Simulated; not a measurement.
# H2O on Al(110), shortbridge start, 2x2 cell: photoemission fingerprints

What would XPS and UPS show for H2O on Al(110), shortbridge start, 2x2 cell?

Method: DFT, PBE, plane-wave PAW, default files, scalar-relativistic.

### 1. The starting structure

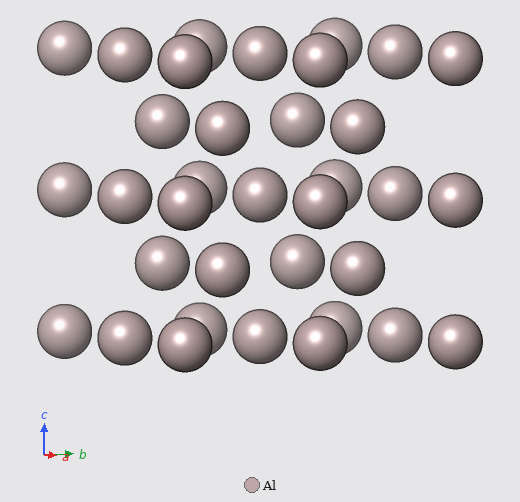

The starting structure, seen from the side, with the c axis up (aluminium light grey). 2×2×1 cells are drawn. Some periodic images of atoms are drawn too.

The cell holds 5 atoms: 5 Al. Cell: a = 4.040 Å, b = 2.857 Å, c = 20.713 Å, α = 90.0°, β = 90.0°, γ = 90.0°. It derives from Al. Vacuum lies along c.

### 2. The clean face

The clean face is the reference for what the added atoms change.

File input.yaml:

```yaml
crystal:
  lattice:
    - [4.04, 0.0, 0.0]
    - [0.0, 2.856711396, 0.0]
    - [0.0, 0.0, 20.713422792]
  atoms:
    - { symbol: Al, position: [0.0, 0.0, 0.637915951] }
    - { symbol: Al, position: [0.5, 0.5, 0.568957975] }
    - { symbol: Al, position: [0.0, 0.0, 0.5] }
    - { symbol: Al, position: [0.5, 0.5, 0.431042025] }
    - { symbol: Al, position: [0.0, 0.0, 0.362084049] }
kpoints:
  mp_grid: { grid: [10, 14, 1] }
scf:
  occupations: { method: fermi_dirac, width: 0.05 }
  n_extra_bands: 12
hamiltonian:
  xc: pbe
  pseudopotentials: { kind: paw }
output:
  forces: true
  write_potential: true
  volumetric_format: []
  dos:
    projected: true
    de: 0.05
    e_range: [-30, 12]
    method: { smearing: { sigma: 0.1, scheme: gaussian } }
efield:
  axis: 3
  dipole_correction: true
relax:
  f_tol: 0.03
  max_steps: 50
  constraints: [{ sites: [2, 3, 4] }]
```

On the command line:

```bash
> dft run input.yaml --threads 4 --pin off --max-ram 12288MiB --backend cpu --events-out ev --progress --plain --runs-dir out
```

Numbers of over 12 decimals in the logs are rounded to 6 here.

The program printed:

```text
scf.n_extra_bands = 12 over 8 filled bands (N_el = 15.0): the run solves 20 bands
Engine: dft, x86_64-unknown-linux-gnu
Pseudopotentials: kind: paw
Pseudopotential: Al, paw, valence charge 3, recommended cutoff 420 eV (normal), Al.paw
Functional definition: PBE
  parameter kappa = 0.804
  parameter beta = 0.066725
  exchange = pbe_x(kappa = kappa, mu = beta*pi^2/3)
  correlation = pbe_c(beta = beta)
Crystal: 5 atoms, lattice volume = 239.056 Å³
Basis set: ecut = 420 eV, 4701 PW (Γ), exchange–correlation on 60×40×288 points (8 copies of the dense FFT grid, shifted against one another)
Bands: 20, of which v1, the nominal top of the filled ones, is band 8 counted from 1 (7 counted from 0)
Symmetry: 4 space group operations
k-points: 48 of 140
Non-local potential: Al, projectors of the file, l = 0: 2, l = 1: 2, l = 2: 1
PAW form: soft (Blöchl's): semilocal exchange-correlation on the pseudo side does not see the compensation charge
PAW one-centre angular grid: Al, 110 points (default); XC on 64 Gauss nodes
Initial density: superposition of atomic densities (neutral atoms: chi_scale 0, normalization atom), corrected by the library's trained network
Initial wavefunctions: pseudopotential atomic-orbital guess
Functional: x = pbe(κ = 0.804, μ = 0.219515), c = pbe(β = 0.066725)
SCF iter   1: F=—  HF=-2686.119539 eV  |F-HF|=—  |Δ(HF+E_count)|=         —  Δρ=1.16e-3  dr2=7.16e-3  ethr=1.77e-3  p=0.000 e·Å  D=2.99e-14 V/Å  ΔV_dip=-0.00 eV  dr2_dipole=3.52e-9  V_vac-E_F(+/−)=3.93/3.93 eV  ⟨swp⟩=8.6  Hψ=6964  notcnv=0  defer=47
efield: sawtooth ramp at fractional position 0.9500 (placed from the atoms, in the widest stretch of the axis that holds none; the zero of the levels goes with the place), width 0.1000; the density the first Hamiltonian is built on has a dipole p = 0.000 e·Å; the dipole correction subtracts the counter field D = 2.99e-14 V/Å, which shifts the + side's vacuum level by -0.00 eV against the − side's; the planar-averaged density in the ramp window peaks in size at 6.9e-5 e/Å³
preconditioner: auto → LDOS  [metal: Δε(μ)=0.082 eV  Ē_g=8.169 eV  σ=0.050 eV  W_gap=0.37  n_scr=20 (ndim 8)  ℏωp=9.3 eV  f_vac=0.499  D(μ)=1.21/eV (n_scr^D=6)  β→1.0]
SCF iter   2: F=—  HF=-2686.120031 eV  |F-HF|=—  |Δ(HF+E_count)|=   4.92e-4  Δρ=3.15e-4  dr2=1.13e-3  ethr=4.77e-5  p=0.000 e·Å  D=2.53e-6 V/Å  ΔV_dip=-0.00 eV  dr2_dipole=2.11e-8  V_vac-E_F(+/−)=3.91/3.91 eV  ⟨swp⟩=3.1  Hψ=2027  notcnv=0  defer=195
SCF iter   3: F=—  HF=-2686.120002 eV  |F-HF|=—  |Δ(HF+E_count)|=   2.91e-5  Δρ=1.07e-4  dr2=3.22e-4  ethr=7.50e-6  p=0.000 e·Å  D=3.58e-6 V/Å  ΔV_dip=-0.00 eV  dr2_dipole=6.91e-9  V_vac-E_F(+/−)=3.94/3.94 eV  ⟨swp⟩=1.9  Hψ=959  notcnv=0  defer=195
iter 4 did not close the SCF: its close was put off for the readings that it lacked (scf_convergence_deferred on its scf_iter line)
SCF iter   4: F=-2686.119968 eV  HF=-2686.119979 eV  |F-HF|=1.07e-5  |Δ(HF+E_count)|=   2.34e-5  Δρ=4.16e-5  dr2=1.68e-5  ethr=2.15e-6  p=0.000 e·Å  D=1.83e-7 V/Å  ΔV_dip=-0.00 eV  dr2_dipole=4.36e-10  V_vac-E_F(+/−)=3.93/3.93 eV  ⟨swp⟩=1.5  Hψ=871  notcnv=0  defer=195
iter 5 did not close the SCF: its close was put off for the readings that it lacked (scf_convergence_deferred on its scf_iter line)
SCF iter   5: F=-2686.119977 eV  HF=-2686.119977 eV  |F-HF|=2.89e-7  |Δ(HF+E_count)|=   1.55e-6  Δρ=1.11e-5  dr2=8.88e-7  ethr=1.12e-7  p=-0.000 e·Å  D=-7.28e-8 V/Å  ΔV_dip=0.00 eV  dr2_dipole=8.91e-13  V_vac-E_F(+/−)=3.93/3.93 eV  ⟨swp⟩=2.0  Hψ=983  notcnv=0  defer=195
SCF iter   6: F=-2686.119977 eV  HF=-2686.119977 eV  |F-HF|=8.59e-9  |Δ(HF+E_count)|=   1.55e-7  Δρ=1.70e-6  dr2=2.52e-8  ethr=5.92e-9  p=0.000 e·Å  D=1.47e-8 V/Å  ΔV_dip=-0.00 eV  dr2_dipole=2.36e-11  V_vac-E_F(+/−)=3.93/3.93 eV  ⟨swp⟩=13.7  Hψ=6765  notcnv=0
SCF 1 converged in 6 iterations: F = -2686.119977 eV  dr2 = 2.52e-8
  greatest PAW one-centre occupation: 0.486 electrons in one spin orbital (limit 2), on the Al atom at site 0 (counted from 0), in its partial waves of l = 0
relax step   1: F+E_penalty+E_count = -2686.11997722 eV  Δ(F+E_penalty+E_count) = +0.000e0 eV  max|allowed force component| = 2.312e-1 eV/Å  Δτ_max = 0.0000 Å  (6 SCF iters, dr2 threshold 2.25e-5 eV, accepted)
Initial density: handed on by an earlier stage of this run
Initial wavefunctions: those handed on with the density
iter 1 solved again at ethr=8.52e-5 eV; its pass at ethr=3.10e-3 eV (dr2=1.28e-2 eV) is discarded
SCF iter   1: F=—  HF=-2686.130650 eV  |F-HF|=—  |Δ(HF+E_count)|=         —  Δρ=1.25e-3  dr2=1.80e-2  ethr=8.52e-5  p=0.000 e·Å  D=6.49e-9 V/Å  ΔV_dip=-0.00 eV  dr2_dipole=3.64e-4  V_vac-E_F(+/−)=3.95/3.95 eV  ⟨swp⟩=2.2  Hψ=4997  notcnv=0  defer=211
efield: sawtooth ramp at fractional position 0.9500 (handed on by an earlier solve), width 0.1000; the density the first Hamiltonian is built on has a dipole p = 0.000 e·Å; the dipole correction subtracts the counter field D = 6.49e-9 V/Å, which shifts the + side's vacuum level by -0.00 eV against the − side's; the planar-averaged density in the ramp window peaks in size at 1.9e-6 e/Å³
eigensolver tolerance schedule calibrated: the retry pair's looser diagonalisation under-reported the residual by θ = 0.29 (0.19/decade); ethr = c·dr2/N_el runs at the constant in force after the calibration composes with the one it found (an armed cap, an earlier calibration), c = 2.9e-2
preconditioner: auto → LDOS  [metal: Δε(μ)=0.035 eV  Ē_g=8.217 eV  σ=0.050 eV  W_gap=0.17  n_scr=20 (ndim 8)  ℏωp=9.3 eV  f_vac=0.505  D(μ)=1.21/eV (n_scr^D=6)  β→1.0]
SCF iter   2: F=—  HF=-2686.129950 eV  |F-HF|=—  |Δ(HF+E_count)|=   7.00e-4  Δρ=9.30e-4  dr2=1.38e-2  ethr=3.48e-5  p=0.004 e·Å  D=3.35e-3 V/Å  ΔV_dip=-0.07 eV  dr2_dipole=3.40e-5  V_vac-E_F(+/−)=3.86/3.93 eV  ⟨swp⟩=2.1  Hψ=1500  notcnv=0  defer=211
SCF iter   3: F=—  HF=-2686.127579 eV  |F-HF|=—  |Δ(HF+E_count)|=   2.37e-3  Δρ=1.44e-4  dr2=3.76e-4  ethr=2.67e-5  p=-0.002 e·Å  D=-1.15e-3 V/Å  ΔV_dip=0.02 eV  dr2_dipole=1.05e-4  V_vac-E_F(+/−)=3.96/3.94 eV  ⟨swp⟩=2.4  Hψ=1300  notcnv=0  defer=211
SCF iter   4: F=—  HF=-2686.127764 eV  |F-HF|=—  |Δ(HF+E_count)|=   1.85e-4  Δρ=4.88e-5  dr2=3.88e-5  ethr=7.25e-7  p=-0.001 e·Å  D=-4.56e-4 V/Å  ΔV_dip=0.01 eV  dr2_dipole=1.78e-5  V_vac-E_F(+/−)=3.95/3.94 eV  ⟨swp⟩=2.4  Hψ=1279  notcnv=0  defer=211
SCF iter   5: F=-2686.127766 eV  HF=-2686.127766 eV  |F-HF|=2.83e-7  |Δ(HF+E_count)|=   1.84e-6  Δρ=9.88e-6  dr2=4.35e-7  ethr=6.45e-9  p=-0.001 e·Å  D=-7.66e-4 V/Å  ΔV_dip=0.02 eV  dr2_dipole=2.10e-10  V_vac-E_F(+/−)=3.96/3.94 eV  ⟨swp⟩=14.7  Hψ=7005  notcnv=0
SCF 2 converged in 5 iterations: F = -2686.127766 eV  dr2 = 4.35e-7
  greatest PAW one-centre occupation: 0.486 electrons in one spin orbital (limit 2), on the Al atom at site 4 (counted from 0), in its partial waves of l = 0
relax step   2: F+E_penalty+E_count = -2686.12776637 eV  Δ(F+E_penalty+E_count) = -7.789e-3 eV  max|allowed force component| = 7.217e-2 eV/Å  Δτ_max = 0.1059 Å  (5 SCF iters, dr2 threshold 3.34e-6 eV, accepted)
SCF iter   1: F=—  HF=-2686.129498 eV  |F-HF|=—  |Δ(HF+E_count)|=         —  Δρ=3.89e-4  dr2=1.83e-3  ethr=1.05e-4  p=-0.001 e·Å  D=-7.66e-4 V/Å  ΔV_dip=0.02 eV  dr2_dipole=4.94e-5  V_vac-E_F(+/−)=3.95/3.94 eV  ⟨swp⟩=2.9  Hψ=2610  notcnv=0  defer=206
efield: sawtooth ramp at fractional position 0.9500 (handed on by an earlier solve), width 0.1000; the density the first Hamiltonian is built on has a dipole p = -0.001 e·Å; the dipole correction subtracts the counter field D = -7.66e-4 V/Å, which shifts the + side's vacuum level by +0.02 eV against the − side's; the planar-averaged density in the ramp window peaks in size at 1.8e-6 e/Å³
preconditioner: auto → LDOS  [metal: Δε(μ)=0.084 eV  Ē_g=8.183 eV  σ=0.050 eV  W_gap=0.40  n_scr=20 (ndim 8)  ℏωp=9.3 eV  f_vac=0.502  D(μ)=1.20/eV (n_scr^D=6)  β→1.0]
SCF iter   2: F=—  HF=-2686.129416 eV  |F-HF|=—  |Δ(HF+E_count)|=   8.14e-5  Δρ=2.93e-4  dr2=1.80e-3  ethr=1.22e-5  p=-0.002 e·Å  D=-1.87e-3 V/Å  ΔV_dip=0.04 eV  dr2_dipole=4.84e-5  V_vac-E_F(+/−)=3.98/3.94 eV  ⟨swp⟩=2.5  Hψ=1768  notcnv=0  defer=206
SCF iter   3: F=—  HF=-2686.129140 eV  |F-HF|=—  |Δ(HF+E_count)|=   2.76e-4  Δρ=4.24e-5  dr2=3.10e-5  ethr=1.20e-5  p=-0.001 e·Å  D=-5.50e-4 V/Å  ΔV_dip=0.01 eV  dr2_dipole=7.82e-6  V_vac-E_F(+/−)=3.95/3.94 eV  ⟨swp⟩=1.9  Hψ=909  notcnv=0  defer=206
SCF iter   4: F=—  HF=-2686.129349 eV  |F-HF|=—  |Δ(HF+E_count)|=   2.09e-4  Δρ=2.29e-5  dr2=9.90e-6  ethr=2.07e-7  p=-0.001 e·Å  D=-6.30e-4 V/Å  ΔV_dip=0.01 eV  dr2_dipole=1.38e-6  V_vac-E_F(+/−)=3.95/3.94 eV  ⟨swp⟩=2.3  Hψ=1063  notcnv=0  defer=206
SCF iter   5: F=—  HF=-2686.129348 eV  |F-HF|=—  |Δ(HF+E_count)|=   1.23e-6  Δρ=6.53e-6  dr2=4.98e-7  ethr=6.60e-8  p=-0.001 e·Å  D=-6.02e-4 V/Å  ΔV_dip=0.01 eV  dr2_dipole=1.82e-8  V_vac-E_F(+/−)=3.95/3.94 eV  ⟨swp⟩=1.5  Hψ=862  notcnv=0  defer=206
SCF iter   6: F=-2686.129348 eV  HF=-2686.129348 eV  |F-HF|=1.70e-8  |Δ(HF+E_count)|=   7.66e-8  Δρ=1.76e-6  dr2=2.95e-8  ethr=6.67e-10  p=-0.001 e·Å  D=-5.95e-4 V/Å  ΔV_dip=0.01 eV  dr2_dipole=1.41e-9  V_vac-E_F(+/−)=3.95/3.94 eV  ⟨swp⟩=14.2  Hψ=6281  notcnv=0
SCF 3 converged in 6 iterations: F = -2686.129348 eV  dr2 = 2.95e-8
relax step   3: F+E_penalty+E_count = -2686.12934829 eV  Δ(F+E_penalty+E_count) = -1.582e-3 eV  max|allowed force component| = 9.191e-3 eV/Å  Δτ_max = 0.0261 Å  (6 SCF iters, accepted)
NSCF: frozen V_eff on 48 k-points
the search or the solves at the SCF's close seem to have found levels that the self-consistency loop had missed (the run counts 1). By its estimate they hold under 1e-12 electrons; where the run keeps them, the occupations were computed again with them
WARN: The output density's exchange-correlation potential varies sharply where the density is thin. Do not read a vacuum level from v_tot or v_xc, or from such a field of the output density. On a cell that repeats whose density bears no net charge and no dipole along the vacuum's axis use v_es (v_loc + v_h of the components); under efield.dipole_correction with no amplitude use v_es + v_field, which holds any externa [...]
SCF converged after 6 iterations
Free energy (F): -2686.129348 eV
Harris-Foulkes:  -2686.129348 eV  (|F-HF|=1.70e-8)
Internal energy: -2686.118474 eV  (E = F + TS)
E sigma→0 (E₀):  -2686.123911 eV
Entropy (-TS):   -0.010874 eV (-2.175 meV/atom)
Fermi energy:    0.254138 eV
Dipole field:    D = -0.000641 V/Å  (p = -0.000847 e·Å, saw-weighted, corrected)
Work function:   Φ+ = 3.9512 eV   Φ− = 3.9379 eV
Levels:          The Fermi level and band energies are counted from a zero that moves with the ramp; work functions are not
--- Per-component energies (eV) ---
  E_band       = -58.500524
  E_kinetic    = 107.408944
  E_local      = -2547.551005  (includes V_loc(G=0)·N_el)
  E_nonlocal   = 52.624563
  E_hartree    = 1243.384495
  E_xc         = -194.795620
  E_vxc        = -139.536821  (∫ρ·V_xc dr)
  E_paw        = -2336.535294  (= ΣΔE_a)
  E_vpaw       = -18.210691  (= ΣTr[D̂ρ^β])
  E_aug_tail   = -0.000011  (compensation charges beyond the density's cutoff)
  E_efield     = 0.000000  (sawtooth field / dipole correction)
  E_vefield    = -0.000167  (∫n·V_field dr)
  E_ewald      = 989.345453
  E_smearing   = -0.010874  (= −TS)
  E_closure    = -0.000000  (closes the sum)
  Σ components = -2686.129348   (vs F -2686.129348, Δ=0.00e0)
--- Forces (eV/Å), atoms counted from 1 ---
  atom   1  Al     0.00000000     0.00000000    -0.00053790
  atom   2  Al     0.00000000     0.00000000     0.00919120
  atom   3  Al     0.00000000     0.00000000    -0.15477723
  atom   4  Al     0.00000000     0.00000000    -0.07206202
  atom   5  Al     0.00000000     0.00000000     0.21816853
  max |Σ_I F_I| component: 1.74e-5 eV/Å
--- Band table (eV; the first three rows and the last of 48) ---
  k-point 0: bands = [... 4 lower, -2.2390, -0.8325, -0.6061, -0.5440, 0.9600, 1.9611, 2.2686, 3.5593, ... 8 higher]
  k-point 1: bands = [... 4 lower, -2.1544, -0.7464, -0.5216, -0.4605, 1.0451, 2.0457, 2.3444, 3.6160, ... 8 higher]
  k-point 2: bands = [... 4 lower, -1.9010, -0.5003, -0.2680, -0.2159, 1.2936, 2.2995, 2.4112, 2.5290, ... 8 higher]
  k-point 47: bands = [... 4 lower, -2.4293, -2.4273, -2.2389, -1.1171, -0.5273, 0.5844, 0.9245, 1.0878, ... 8 higher]
--- Relaxed structure (3 steps of the walk, 3 accepted, 0 SCFs on fresh bases) ---
  F+E_penalty+E_count = -2686.12934829 eV   max|allowed force component| = 9.191e-3 eV/Å
  atoms:
    - { symbol: Al, position: [0.0, 0.0, 0.634066] }
    - { symbol: Al, position: [0.5, 0.5, 0.568595] }
    - { symbol: Al, position: [0.0, 0.0, 0.5] }
    - { symbol: Al, position: [0.5, 0.5, 0.431042] }
    - { symbol: Al, position: [0.0, 0.0, 0.362084049] }
```

It took 7.9 s on 4 threads of Intel Xeon Platinum 8559C (Emerald Rapids), shared host; peak memory 0.62 GiB; 27 s of CPU time.

Relaxation path:

```csv
step,energy less that of the first step (eV),largest force component (eV/Å)
1,0.0000,0.2312
2,-0.0078,0.0722
3,-0.0094,0.0092
```

The run keeps the 4 symmetry operations that it works with, so distortions that break them were not tested.

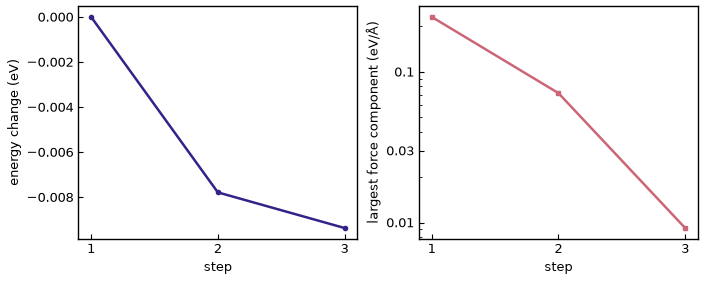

Energy and largest force along the relaxation.

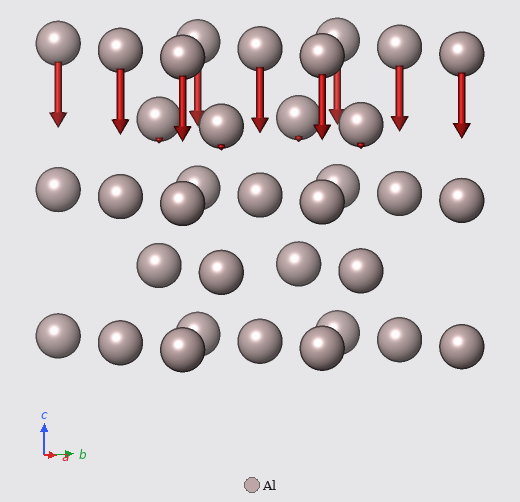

Displacements in the relaxation, exaggerated; the longest in the cell stands for 0.08 Å. 2×2×1 cells are drawn. Some periodic images of atoms are drawn too.

The atoms that moved most (Å):

```csv
atom,dx,dy,dz,length
Al1,0.000,0.000,-0.080,0.080
Al2,0.000,0.000,-0.008,0.008
```

Numbers from this step:

```
free energy                                    : -2686.1293 eV
energy at zero smearing                        : -2686.1239 eV
smearing term TS                               : 0.01087 eV
Fermi energy                                   : 0.2541 eV
symmetry operations                            : 4
zero of energy                                 : Fermi level
share of occupied states in no projected shell : 0.0158 of the occupied states in the window
DOS at the Fermi level                         : 1.192 states/eV/cell
work function, upper face                      : 3.951 eV
work function, lower face                      : 3.938 eV
```

This run's widths, added to any smearing of the DOS itself: Gaussian 0.15 eV, Lorentzian 0.05 eV plus 0.03 an eV of depth. Intensity against binding energy, zero at the Fermi level; values in % of the maximum within 13 eV:

```csv
binding energy (eV),21.2 eV,150 eV,900 eV,1486.7 eV,5414.7 eV
0,25.4,24.5,25.3,25.4,25.6
2,79.8,93.1,80.5,77.4,73.4
4,67.3,62.5,67.0,68.1,69.4
6,78.2,70.9,77.7,79.2,81.1
8,48.3,43.0,48.0,49.2,50.6
10,29.1,22.4,28.7,30.2,32.0
12,-,1.08,1.34,1.40,1.48
```

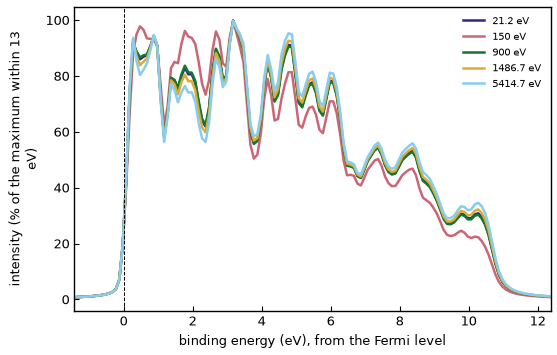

Intensity, plotted against binding energy.

Maxima picked by a test of local sharpness, so broad peaks and shoulders can be missing; peaks within 0.45 eV of a curve's cut are left out. Valence peaks, by row, the first 40 of 70 rows:

```csv
photon energy (eV),binding energy (eV),height (% of the maximum within 13 eV),main shell,its share (%)
21.2,8.35,53.27,Al 3s,85.29
21.2,7.35,54.62,Al 3s,83.38
21.2,6.6,48.03,Al 3s,82.94
21.2,6,78.96,Al 3s,84.22
21.2,5.45,78,Al 3s,85.15
21.2,4.85,92.13,Al 3s,84.74
21.2,4.2,85.28,Al 3s,83.39
21.2,3.2,100,Al 3s,80.31
21.2,2.7,90.14,Al 3s,77.03
21.2,2,80.63,Al 3s,73.13
21.2,1.75,83.29,Al 3s,73.22
21.2,1.4,80.72,Al 3s,77.8
21.2,0.9,95,Al 3s,81.09
21.2,0.3,93.27,Al 3s,81.2
150,9.8,24.64,Al 3s,61.99
150,8.35,46.99,Al 3s,53.92
150,7.35,50.51,Al 3s,50.34
150,6.6,44.91,Al 3p,50.42
150,6,71.68,Al 3s,51.93
150,5.45,69.27,Al 3s,53.61
150,4.85,82.6,Al 3s,52.83
150,4.2,79.04,Al 3s,50.23
150,3.15,100,Al 3p,55.52
150,2.7,96.51,Al 3p,59.75
150,2,93.68,Al 3p,64.68
150,1.75,96.2,Al 3p,64.49
150,1.45,85.68,Al 3p,59.99
150,0.5,98.29,Al 3p,63.61
900,8.35,52.92,Al 3s,83.53
900,7.35,54.41,Al 3s,81.43
900,6.6,47.86,Al 3s,80.94
900,6,78.49,Al 3s,82.33
900,5.45,77.48,Al 3s,83.38
900,4.85,91.55,Al 3s,82.92
900,4.2,84.93,Al 3s,81.46
900,3.2,100,Al 3s,78.17
900,2.7,90.48,Al 3s,74.6
900,2,81.22,Al 3s,70.45
900,1.75,84,Al 3s,70.5
900,1.4,80.91,Al 3s,75.43
```

The planar mean, electrostatic potential oscillates, so the rows of the table below give means over windows of 2 Å about each position, cut where the curve ends. Its maxima inside the range that stand out by 2 % of the span (Å: eV): 8.9: -4.24, 10.4: -4.28, 11.8: -4.38. Its minima: 8.2: -5.26, 9.6: -5.28, 11.1: -5.35, 12.5: -5.78.

From the Fermi level. Table of planar mean, electrostatic potential by z; means over each step:

```csv
z (Å),"planar mean, electrostatic potential (eV)"
0,3.94
2,3.94
4,3.92
6,2.21
8,-4.28
10,-4.75
12,-4.98
14,-0.0800
16,3.88
18,3.95
20,3.95
```

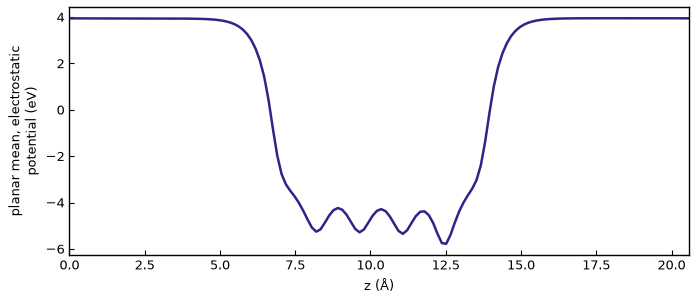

Planar mean, electrostatic potential, plotted against z.

Recipe: projected DOS times atomic cross section and asymmetry factor (linear light, 0° from the polarisation), occupied states only, Fermi edge at 77 K, a Lorentzian width of 0.05 eV growing by 0.03 eV per eV of binding energy, and a resolution of 0.15 eV. Each atom is damped by exp[−depth/(λ cos θ)], θ = 0° from the normal, λ from the universal curve. Curves are cut 10 eV under the photon energy, above any shell that the free atom's threshold puts out of reach, or at the lower edge of the window: 11.2 eV at 21.2 eV, 12.4 eV at 150 eV, 12.4 eV at 900 eV, 12.4 eV at 1486.7 eV and 12.4 eV at 5414.7 eV. Matrix elements of the solid and inelastic losses aren't modelled, nor non-dipole terms, which matter above 3 keV.

How the area divides among the shells (%):

```csv
shell,21.2 eV,150 eV,900 eV,1486.7 eV,5414.7 eV
Al 3s,81.9,47.7,79.9,87.5,97.0
Al 3p,18.1,52.3,20.1,12.5,3.0
```

The DOS rests on a finite mesh, so a small value at the Fermi level is uncertain. At the Fermi level the DOS is 1.19 states/eV a cell, and on the broadened curves Al 3p holds 66 % of the total there.

(Part 1 of 5 ends here.)

[Logs are printed without paths, hosts, clocks, repeated set-up lines and the standing remarks that a program may print on its own settings, such as how far it seeks lower states.]

[Hosts, paths, dates, database ids (printed as entryN), source tags and the programs' standing remarks are cut or masked in the printed files.]

[Maps of the electrostatic potential energy from the program leave out the sawtooth potential of an applied field or a dipole correction, so their vacuum need not be flat; work functions include it.]
